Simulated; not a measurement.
# Into the molecule: C₂ alkane, thiolate ends, between Au electrodes

The density of states of C₂ alkane, thiolate ends, between Au electrodes, layer by layer along the current (PBE). Dotted lines bound the molecule, the dashed one is the Fermi level; the scale's end colour stands for higher values too. Spin–orbit coupling is left out.

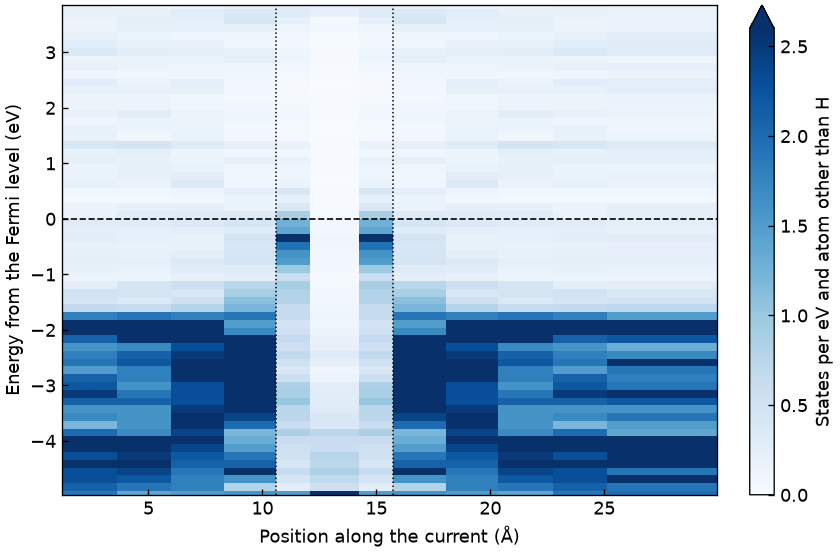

Within 0.15 eV of the Fermi level the electrodes' full layers have about 0.28 states per eV and atom. In the molecule's layers it is about 1.1 (S) and about 0.041 (C), counted for each atom other than hydrogen. How many electrons get through, the map alone doesn't tell. Semilocal functionals put a molecule's levels too close to the Fermi level, which as a rule makes such junctions conduct too well.

Unless a measurement is named, the values are calculated.

Cost of the run (SCF, transmission and DOS, PBE, H2Au37CS, 82 atoms, k-mesh 4×4×1, cutoff 420 eV): 3.3 min of wall time on 1 × NVIDIA GB200 (shared by up to 2 runs) with 16 threads of Arm Neoverse V2, shared host.
